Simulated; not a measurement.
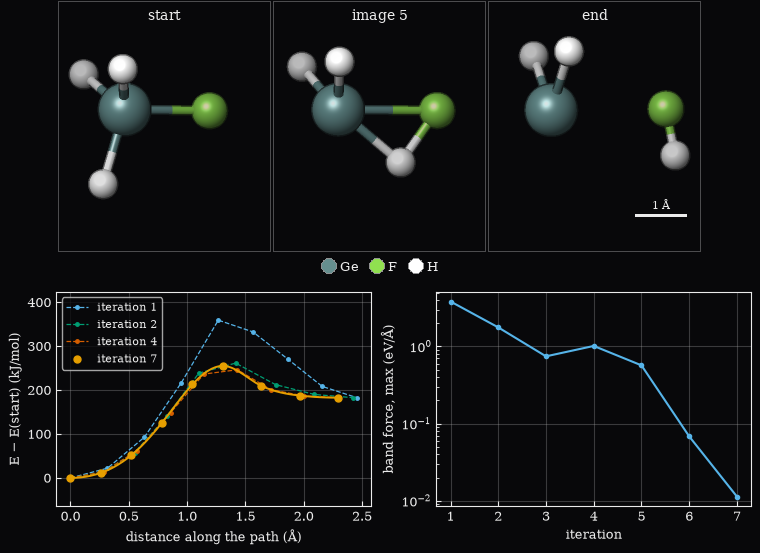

A nudged-elastic-band calculation for GeH$_{3}$F. Images are numbered from 0 (start) to 8 (end). The plot follows the band through its iterations. The picture is a ball-and-stick view, seen at a tilt.

All numbers below come from RKS B3LYP-D4/def2-SVP.

The input:
```yaml
crystal:
  periodic: [false, false, false]
  atoms:
    - { symbol: Ge, position_ang: [0.259641, 0.0, 0.1007] }
    - { symbol: F, position_ang: [0.33141, 0.0, 1.850435] }
    - { symbol: H, position_ang: [1.714855, 0.0, -0.400562] }
    - { symbol: H, position_ang: [-0.494953, 1.276896, -0.309737] }
    - { symbol: H, position_ang: [-0.494953, -1.276896, -0.309737] }
basis:
  gaussian: { orbitals: def2-SVP }
hamiltonian:
  xc: b3lyp
  dispersion: d4
neb:
  order_check: false
  images: 7
  f_tol: 0.05
  max_iterations: 60
  final_atoms:
    - { symbol: Ge, position_ang: [-0.02064532, 0.0, -0.79989486] }
    - { symbol: F, position_ang: [1.18980387, 0.0, 1.23267935] }
    - { symbol: H, position_ang: [2.06431639, 0.0, 0.91067074] }
    - { symbol: H, position_ang: [-0.95873747, 1.148257, -0.20617811] }
    - { symbol: H, position_ang: [-0.95873747, -1.148257, -0.20617811] }
  initial_path:
    images:
      - { positions_ang: [[0.259641, 0.0, 0.1007], [0.33141, 0.0, 1.850435], [1.714855, 0.0, -0.400562], [-0.494953, 1.276896, -0.309737], [-0.494953, -1.276896, -0.309737]] }
      - { positions_ang: [[0.19486972, 0.0, 0.07532914], [0.51702325, 0.0, 1.77348143], [1.7104881, 0.0, -0.19352821], [-0.55319054, 1.273872, -0.36209168], [-0.55319054, -1.273872, -0.36209168]] }
      - { positions_ang: [[0.13009845, 0.0, 0.04995829], [0.70263651, 0.0, 1.69652785], [1.7061212, 0.0, 0.01350559], [-0.61142808, 1.270848, -0.41444636], [-0.61142808, -1.270848, -0.41444636]] }
      - { positions_ang: [[0.06532717, 0.0, 0.02458743], [0.88824976, 0.0, 1.61957428], [1.7017543, 0.0, 0.22053938], [-0.66966562, 1.267824, -0.46680104], [-0.66966562, -1.267824, -0.46680104]] }
      - { positions_ang: [[0.0005559, 0.0, -0.00078342], [1.07386302, 0.0, 1.5426207], [1.6973874, 0.0, 0.42757317], [-0.72790315, 1.2648, -0.51915573], [-0.72790315, -1.2648, -0.51915573]] }
      - { positions_ang: [[-0.00474441, 0.0, -0.20056128], [1.10284823, 0.0, 1.46513536], [1.78911964, 0.0, 0.54834756], [-0.78561173, 1.23566425, -0.44091132], [-0.78561173, -1.23566425, -0.44091132]] }
      - { positions_ang: [[-0.01004471, 0.0, -0.40033914], [1.13183344, 0.0, 1.38765003], [1.88085189, 0.0, 0.66912195], [-0.84332031, 1.2065285, -0.36266692], [-0.84332031, -1.2065285, -0.36266692]] }
      - { positions_ang: [[-0.01534502, 0.0, -0.600117], [1.16081866, 0.0, 1.31016469], [1.97258414, 0.0, 0.78989634], [-0.90102889, 1.17739275, -0.28442252], [-0.90102889, -1.17739275, -0.28442252]] }
      - { positions_ang: [[-0.02064532, 0.0, -0.79989486], [1.18980387, 0.0, 1.23267935], [2.06431639, 0.0, 0.91067074], [-0.95873747, 1.148257, -0.20617811], [-0.95873747, -1.148257, -0.20617811]] }
```

Run as
```bash
dft run input.yaml --threads 1 --pin off --max-ram 2048MiB --backend cpu --events-out ev --progress --plain --runs-dir out
```

### How did the profile develop, and is the result final?

The result is final at these settings. The band converged in 7 iterations. The largest component of the band force went from 3.8 to 0.011 eV/Å. The climbing image converged on the top of the path. Its vibrational analysis gives one imaginary mode (1297i cm⁻¹), as a transition state must have. The first iteration put the highest image at 359.3 kJ/mol. The highest point, image 5, lies 255.1 kJ/mol above the start and 72.4 kJ/mol above the end; the end is at +182.8 kJ/mol relative to the start.

Wall time of the runs: B3LYP-D4/def2-SVP vibrational analysis, 23 s; B3LYP-D4/def2-SVP path search (5 atoms), 89 s. They ran on one thread of AMD EPYC 7R43 (Zen 3). Each time covers all that its run computed. The hosts were shared, so the times are rough. The program was a development build.
